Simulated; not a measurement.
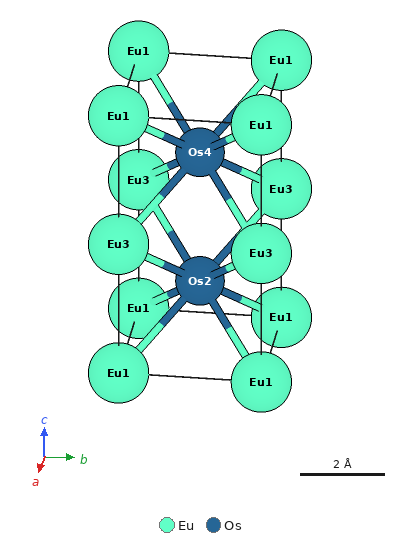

Fig. 1: The structure as given in the input (ball-and-stick view of the cell of the calculation, seen at an oblique angle; atoms are numbered from 1 in the order of the input). An atom can appear more than once, as a periodic image.

Single-point calculation of EuOs

- system: EuOs (Pm-3m, 4 atoms in the cell)
- method: DFT PBE, scalar-relativistic, plane waves, PAW, spin-polarised

The structure was built on a prototype by a generator; it need not be a known phase. It belongs to a series of runs on one base structure; here: antiferromagnetic, doubled cell, propagation vector (0, 0, 1/2). Figures and captions count atoms from 1; the log counts them from 0 in places.

### Output
```
Eu: projections on atomic orbitals take those of the free atom [Kr 4d10] 4f7 5s2 5p6 5d0 6s2, of charge +0.00 (hamiltonian.pseudopotentials.projection_atoms); the dataset's partial waves leave at most 1.0e-3 of an orbital's norm unspanned inside its sphere
Engine: dft, aarch64-unknown-linux-gnu
Pseudopotentials: kind: paw
Pseudopotential: Eu, paw, valence charge 17, recommended cutoff 420 eV (normal), Eu.paw
Pseudopotential: Os, paw, valence charge 16, recommended cutoff 420 eV (normal), Os.paw
Functional definition: PBE
  parameter kappa = 0.804
  parameter beta = 0.06672455060314922
  exchange = pbe_x(kappa = kappa, mu = beta*pi^2/3)
  correlation = pbe_c(beta = beta)
Crystal: 4 atoms, lattice volume = 82.563 Å³
Basis set: ecut = 420 eV, 1619 PW (Γ), exchange–correlation on 48×48×96 points (8 copies of the dense FFT grid, shifted against one another)
Bands: 48, of which v1, the nominal top of the filled ones, is band 33 counted from 1 (32 counted from 0)
Symmetry: 16 space group operations
Space group: P4/mmm (ITA 123), of the structure as read, at distance tolerance 4.4e-5 Å
Magnetic group: BNS 123.348 (UNI 1008), of the structure as read, at distance tolerance 4.4e-5 Å
k-points: 63 of 500
Non-local potential: Eu, projectors of the file, l = 0: 3, l = 1: 2, l = 2: 2, l = 3: 3
Non-local potential: Os, projectors of the file, l = 0: 3, l = 1: 2, l = 2: 2, l = 3: 1
PAW form: soft (Blöchl's): semilocal exchange-correlation on the pseudo side does not see the compensation charge
PAW one-centre angular grid: Eu, 590 points (default); XC on 64 Gauss nodes
PAW one-centre angular grid: Os, 590 points (default); XC on 64 Gauss nodes
Initial density: superposition of atomic densities (chi_scale 0.1, normalization cell)
Starting moments: Σ|m| = 14 μB on 2 of 4 sites
Starting magnetic order: antiferromagnet; a translation exchanges its spin sublattices: spin-degenerate at every k-point
Initial wavefunctions: pseudopotential atomic-orbital guess
Functional: x = pbe(κ = 0.804, μ = 0.2195149727645171), c = pbe(β = 0.06672455060314922)
iter 1 solved again at ethr=8.87e-4 eV; its pass at ethr=3.10e-3 eV (dr2=5.85e-1 eV) is discarded
SCF iter   1: F=—  HF=-40299.324227 eV  |F-HF|=—  |Δ(HF+E_count)|=         —  Δρ=2.40e-2 (↑2.40e-2 ↓2.40e-2)  dr2=5.88e-1  dr2_m=1.57e-1  M=0.000 μB ∫|m|=13.155 μB  β_m=0.30  ethr=8.87e-4  ⟨swp⟩=2.6  Hψ=13453  notcnv=0
Mixer restart at iter 1: flushing history
preconditioner: auto → Kerker (q_TF=auto, 2.628 Å⁻¹)  [metal: Δε(μ)=0.004 eV  Ē_g=9.058 eV  σ=0.050 eV  W_gap=0.05  n_scr=28 (ndim 8)  ℏωp=27.7 eV  f_vac=0.000  D(μ)=14.95/eV (n_scr^D=240)]
spin=Collinear: Kerker preconditioning applied to the charge; magnetization (m = ρ↑ − ρ↓) channel mixes plain (no charge-response kernel on spin).
SCF iter   2: F=—  HF=-40299.410341 eV  |F-HF|=—  |Δ(HF+E_count)|=   8.61e-2  Δρ=1.73e-2 (↑1.73e-2 ↓1.73e-2)  dr2=2.95e-1  dr2_m=8.69e-2  M=0.000 μB ∫|m|=13.168 μB  β_m=0.64  ethr=8.87e-4  ⟨swp⟩=2.0  Hψ=3929  notcnv=0
SCF iter   3: F=—  HF=-40299.538811 eV  |F-HF|=—  |Δ(HF+E_count)|=   1.28e-1  Δρ=2.76e-3 (↑2.76e-3 ↓2.76e-3)  dr2=1.08e-2  dr2_m=1.91e-3  M=0.000 μB ∫|m|=13.193 μB  β_m=0.66  ethr=4.48e-4  ⟨swp⟩=4.0  Hψ=6591  notcnv=0
SCF iter   4: F=—  HF=-40299.554549 eV  |F-HF|=—  |Δ(HF+E_count)|=   1.57e-2  Δρ=3.72e-3 (↑3.72e-3 ↓3.72e-3)  dr2=1.80e-2  dr2_m=5.03e-3  M=0.000 μB ∫|m|=13.242 μB  β_m=0.66  ethr=1.63e-5  ⟨swp⟩=2.0  Hψ=5330  notcnv=0  defer=265
SCF iter   5: F=—  HF=-40299.583889 eV  |F-HF|=—  |Δ(HF+E_count)|=   2.93e-2  Δρ=1.60e-3 (↑1.60e-3 ↓1.60e-3)  dr2=4.22e-3  dr2_m=7.14e-4  M=0.000 μB ∫|m|=13.266 μB  β_m=0.77  ethr=1.63e-5  ⟨swp⟩=2.1  Hψ=5202  notcnv=0  defer=584
SCF iter   6: F=—  HF=-40299.593137 eV  |F-HF|=—  |Δ(HF+E_count)|=   9.25e-3  Δρ=1.01e-3 (↑1.01e-3 ↓1.01e-3)  dr2=2.93e-3  dr2_m=2.91e-4  M=0.000 μB ∫|m|=13.300 μB  β_m=0.89  ethr=6.39e-6  ⟨swp⟩=2.0  Hψ=4870  notcnv=0  defer=590
SCF iter   7: F=—  HF=-40299.594869 eV  |F-HF|=—  |Δ(HF+E_count)|=   1.73e-3  Δρ=3.50e-4 (↑3.50e-4 ↓3.50e-4)  dr2=2.45e-4  dr2_m=4.74e-5  M=0.000 μB ∫|m|=13.306 μB  β_m=0.94  ethr=4.44e-6  ⟨swp⟩=2.0  Hψ=4939  notcnv=0  defer=588
SCF iter   8: F=—  HF=-40299.595076 eV  |F-HF|=—  |Δ(HF+E_count)|=   2.07e-4  Δρ=3.19e-5 (↑3.19e-5 ↓3.19e-5)  dr2=1.62e-6  dr2_m=1.75e-7  M=0.000 μB ∫|m|=13.310 μB  β_m=0.97  ethr=3.71e-7  ⟨swp⟩=2.0  Hψ=4731  notcnv=0  defer=588
SCF iter   9: F=—  HF=-40299.600935 eV  |F-HF|=—  |Δ(HF+E_count)|=   5.86e-3  Δρ=2.63e-5 (↑2.63e-5 ↓2.63e-5)  dr2=2.09e-6  dr2_m=1.54e-7  M=0.000 μB ∫|m|=13.310 μB  β_m=0.99  ethr=2.45e-9  ⟨swp⟩=3.0  Hψ=6133  notcnv=0  defer=588
SCF iter  10: F=—  HF=-40299.600935 eV  |F-HF|=—  |Δ(HF+E_count)|=   4.59e-7  Δρ=1.68e-5 (↑1.68e-5 ↓1.68e-5)  dr2=9.91e-7  dr2_m=5.40e-8  M=0.000 μB ∫|m|=13.309 μB  β_m=0.99  ethr=2.45e-9  ⟨swp⟩=2.2  Hψ=3766  notcnv=0  defer=588
SCF iter  11: F=—  HF=-40299.600935 eV  |F-HF|=—  |Δ(HF+E_count)|=   2.46e-7  Δρ=2.96e-6 (↑2.96e-6 ↓2.96e-6)  dr2=3.85e-8  dr2_m=8.79e-10  M=0.000 μB ∫|m|=13.309 μB  β_m=1.00  ethr=1.50e-9  ⟨swp⟩=2.0  Hψ=4596  notcnv=0  defer=588
SCF iter  12: F=-40299.600935 eV  HF=-40299.600935 eV  |F-HF|=1.96e-8  |Δ(HF+E_count)|=   1.51e-9  Δρ=3.31e-6 (↑3.31e-6 ↓3.31e-6)  dr2=1.88e-8  dr2_m=4.00e-9  M=0.000 μB ∫|m|=13.309 μB  ethr=5.83e-11  ⟨swp⟩=14.4  Hψ=23683  notcnv=0
SCF 1 converged in 12 iterations: F = -40299.600935 eV  dr2 = 1.88e-8
  greatest PAW one-centre occupation: 1.000 electrons in one spin orbital (limit 2), on the Eu atom at site 2 (counted from 0), in its partial waves of l = 0
```

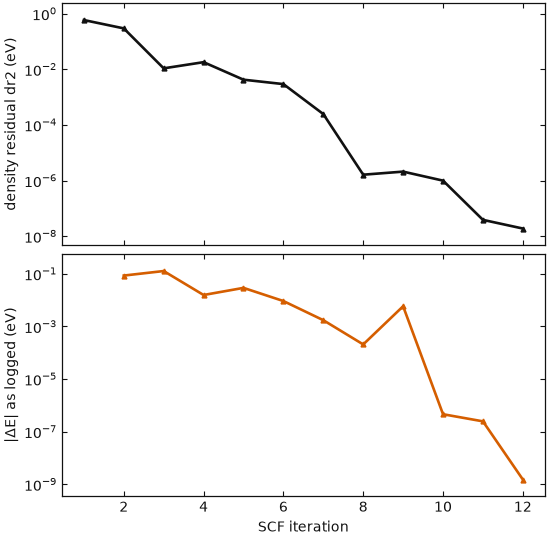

Fig. 2: Convergence of the self-consistent field: density residual dr2 and size of the energy change against the SCF iteration. The residual falls almost steadily, with no more than small rises.

```
WARN: an SCF from ferromagnetic starting moments (-7.00, 0.00, -7.00, 0.00 Bohr magnetons, atom by atom) was not made, by what the run has read of turns of its moments that order reads lower: the deck asks for what bars it, or types moments that do (magnetization.spin_polarized, in the input reference, names some of the keys), or the run goes by scf.lower_state_search: light, the default, which as a rule tries one only behind a close that has lost an order of both signs, or on which an open d or half-filled 4f shell of a PAW file has lost a moment that was set nearer to Hund's than to what is left; or, under a Hubbard U, one that names an f shell that the input leaves bare beside given moments, or a larger moment for a shell of low spin that is given one. standard, with a start from the atoms, tries one behind each close (in a relaxation, ahead of its steps or at their end). To set out from that order, type those moments (crystal.atoms[].spin; where shells were raised to Hund's moment, beside crystal.symmetry.detect: false) under scf.lower_state_search: light. The bands of the close that named these starting moments, or of the one ahead of a search that led to it (under cold or Methfessel-Paxton smearing those of the Gaussian ahead of it) read a cost of -100.03 meV for the turn to them, carried on from a small turn
SCF converged after 12 iterations
Magnetization: 0.0000 μB (33.0000 up, 33.0000 down)
Absolute magnetization: 13.3148 μB (∫|ρ↑−ρ↓|, with the PAW one-centre terms)
Spin contamination: 6.6250 ħ² per cell (⟨S²⟩ above its minimum at these occupations)
Per-site moments (μB) at R_I (Å): [(6.38693004833438, 1.234639417990174), (-1.0788881968749902e-16, 1.234639417990174), (-6.38693004833438, 1.234639417990174), (8.863830959092473e-17, 1.234639417990174)]
Free energy (F): -40299.600935 eV
Harris-Foulkes:  -40299.600935 eV  (|F-HF|=1.96e-8)
Internal energy: -40299.585644 eV  (E = F + TS)
E sigma→0 (E₀):  -40299.593289 eV
Entropy (-TS):   -0.015292 eV (-3.823 meV/atom)
Fermi energy:    17.544654 eV
--- Per-component energies (eV) ---
  E_band       = -136.084781
  E_kinetic    = 1862.525579
  E_local      = -5164.589221  (includes V_loc(G=0)·N_el)
  E_nonlocal   = 888.878809
  E_hartree    = 2045.867435
  E_xc         = -901.436469
  E_vxc        = -991.118357  (∫ρ·V_xc dr)
  E_paw        = -30770.508642  (= ΣΔE_a)
  E_vpaw       = -823.522809  (= ΣTr[D̂ρ^β])
  E_aug_tail   = -0.000107  (compensation charges beyond the density's cutoff)
  E_ewald      = -8260.323027
  E_smearing   = -0.015292  (= −TS)
  E_closure    = 0.000000  (closes the sum)
  Σ components = -40299.600935   (vs F -40299.600935, Δ=0.00e0)
--- Forces (eV/Å), atoms counted from 1 ---
  atom   1  Eu    -0.00000000    -0.00000000     0.00000000
  atom   2  Os     0.00000000    -0.00000000    -0.00000000
  atom   3  Eu    -0.00000000    -0.00000000     0.00000000
  atom   4  Os     0.00000000    -0.00000000     0.00000000
  max |Σ_I F_I| component: 6.07e-29 eV/Å
--- Stress (GPa, compression-positive) ---
       -0.037408       0.000000       0.000000
        0.000000      -0.037408       0.000000
        0.000000       0.000000       0.357265
  P = ⅓ Tr σ = 0.0942 GPa (0.942 kbar)
--- Band table (eV; the first three rows and the last of 126) ---
  k-point 0 ↑: bands = ["-67.3565", "-67.3556", "-26.8547", "-26.8072", "-26.8072", "-26.8046", "-26.8033", "-26.8033", "-23.1560", "-20.3087", "-2.0695", "-1.5430", "-1.5430", "0.1710", "0.6120", "0.6120", "11.6501", "14.1800", "14.1834", "15.0270", "15.0883", "16.0153", "16.5291", "16.5291", "16.7267", "16.9629", "17.0827", "17.0828", "17.0828", "17.0967", "17.0967", "17.2177", "17.5775", "17.5775", "17.9676", "18.9357", "19.0050", "20.9326", "20.9326", "21.5753", "21.6015", "21.6015", "21.6023", "21.6508", "21.6777", "21.6816", "21.7091", "21.7091"]
  k-point 1 ↑: bands = ["-67.3564", "-67.3557", "-26.8499", "-26.8094", "-26.8068", "-26.8068", "-26.8037", "-26.8037", "-23.1559", "-20.3089", "-2.0430", "-1.5429", "-1.5429", "0.1270", "0.6119", "0.6119", "11.8793", "14.2491", "14.3366", "14.4970", "14.9780", "15.8470", "16.5367", "16.5367", "16.7082", "16.9814", "17.0313", "17.0313", "17.1095", "17.1095", "17.1246", "17.1699", "17.5819", "17.5819", "17.9385", "19.1945", "19.6064", "21.0882", "21.0882", "21.3672", "21.5115", "21.6102", "21.6102", "21.6639", "21.7157", "21.7518", "21.8016", "21.8016"]
  k-point 2 ↑: bands = ["-67.3562", "-67.3559", "-26.8376", "-26.8219", "-26.8058", "-26.8058", "-26.8047", "-26.8047", "-23.1556", "-20.3093", "-1.9980", "-1.5429", "-1.5429", "0.0540", "0.6119", "0.6119", "12.5152", "13.4684", "14.4426", "14.7205", "14.8080", "15.3818", "16.5518", "16.5518", "16.6835", "16.9710", "16.9710", "16.9933", "17.1056", "17.1056", "17.1115", "17.1921", "17.5895", "17.5895", "17.8864", "19.7323", "20.7066", "20.8711", "21.2880", "21.2880", "21.4952", "21.6217", "21.6217", "21.6369", "21.7001", "21.7699", "22.3010", "22.3010"]
  k-point 62 ↓: bands = ["-67.3545", "-67.3542", "-26.8430", "-26.8430", "-26.8415", "-26.8415", "-26.8235", "-26.8112", "-23.0654", "-20.1911", "-2.1777", "-2.1777", "-1.8115", "-0.1538", "-0.1538", "0.2925", "14.2174", "15.1719", "15.2686", "15.8283", "15.8283", "15.8706", "16.0190", "16.0190", "16.9979", "16.9979", "17.0008", "17.0756", "17.0756", "17.1165", "17.1317", "18.4307", "18.4307", "18.5159", "18.5383", "18.7685", "18.9992", "19.3565", "19.3565", "21.0289", "21.4973", "21.4973", "21.5751", "21.7806", "21.7806", "21.8005", "23.3374", "24.1818"]
--- Löwdin populations: 4 sites ---
  site symbol       q [e]    m [muB]
     0     Eu     17.3635     6.5916
     1     Os     15.5733     0.0000
     2     Eu     17.3635    -6.5916
     3     Os     15.5733     0.0000
  spilling = 0.001915 (of n_electrons = 66.000000)
```

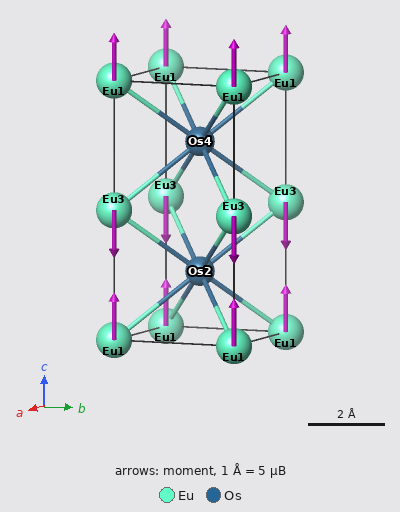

Fig. 3: Magnetic moments of the sites as pink arrows (ball-and-stick view of the cell of the calculation, seen slightly off an axis; atoms are numbered from 1 in the order of the input); small moments hardly show. The run is collinear, so the axis drawn is arbitrary. Site moments: Eu1 (6.39 μB); Eu3 (−6.39 μB). They are counted near the atoms and needn't add up to the moment of the cell.

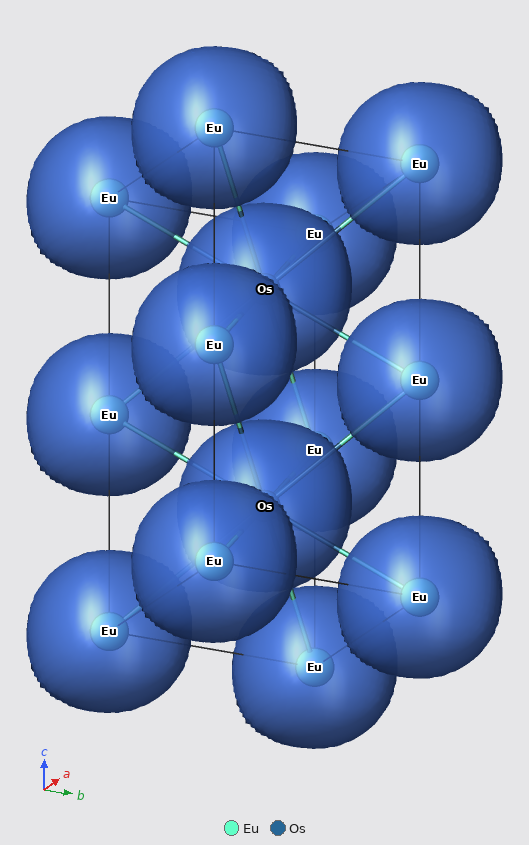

Fig. 4: Isosurface of the valence pseudo-density at 0.3 e/Å³ (blue), seen at an oblique angle. Sticks mark near contacts. The outline is the cell set on symmetry axes of the magnetic structure. At this value the density breaks into separate islands; it holds about 85 % of the electrons treated as valence (semicore included). It is pinched off along the Eu–Os (2.99 Å) contacts. On the grid the lowest density along these lines, outside the cores, is 0.25 e/Å³ (Eu–Os, 2.99 Å). In a PAW calculation such maps are meaningful between the atoms, not at the nuclei.

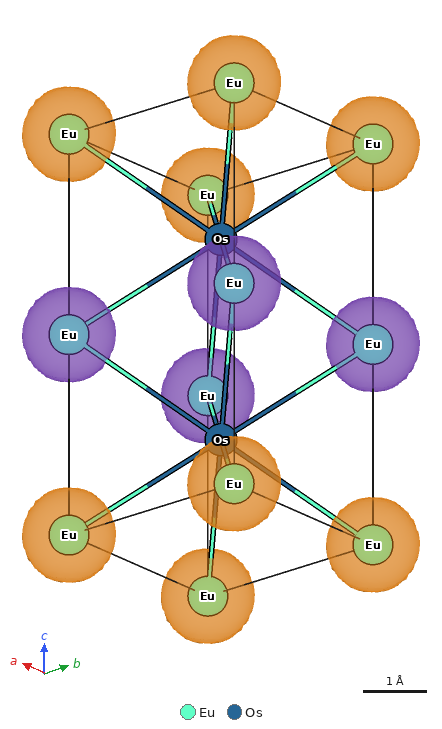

Fig. 5: Isosurfaces of the spin density (up minus down) at +0.6 (orange) and −0.6 e/Å³ (purple), seen at an oblique angle. Sticks mark near contacts. The outline is the cell set on symmetry axes of the magnetic structure. The cell of the calculation (4 atoms) carries 0.0 μB net.

The run was set up as follows.

### Input
```yaml
crystal:
  lattice:
    - [3.4560940622, 0.0, 0.0]
    - [0.0, 3.4560940622, 0.0]
    - [0.0, 0.0, 6.9121881244]
  atoms:
    - { symbol: Eu, position: [0.0, 0.0, 0.0], spin: 7.0 }
    - { symbol: Os, position: [0.5, 0.5, 0.25] }
    - { symbol: Eu, position: [0.0, 0.0, 0.5], spin: -7.0 }
    - { symbol: Os, position: [0.5, 0.5, 0.75] }
basis:
  ecutwfc: 420
  ecutrho_ratio: 4
kpoints:
  mp_grid: { grid: [10, 10, 5] }
hamiltonian:
  xc: pbe
scf:
  occupations: { method: gaussian, width: 0.05 }
output:
  forces: true
  stress: true
  eigenvalues: true
  populations: true
  write_density: true
  write_potential: true
  elf: true
  volumetric_format: npy
magnetization:
  spin_polarized: true
```

Launch command:
```bash
dft run input.yaml --threads 2 --pin off --max-ram 2662MiB --backend cpu --events-out ev --progress --plain --runs-dir out
```

### Results in brief

```csv
quantity,value
outcome,converged
space group (tolerance 0.01 Å),Pm-3m (221)
electrons treated,66
free energy,−40299.6009 eV
Fermi energy,17.545 eV
gap on the k-point mesh,none (metallic)
net moment of the cell,0.00 μB
integrated absolute moment,13.31 μB
pressure,0.09 GPa
largest force (length of the vector),under 0.001 eV/Å
hardware,"2 threads of Arm Neoverse V2, 24 GiB of memory available, shared host"
wall time,19 s (CPU time 37 s)
peak memory,0.66 GiB
```

### Notes

The electronic state found may not be the lowest one. The program warns: another magnetic order may lie lower. Spin–orbit coupling is left out, which matters for Os.
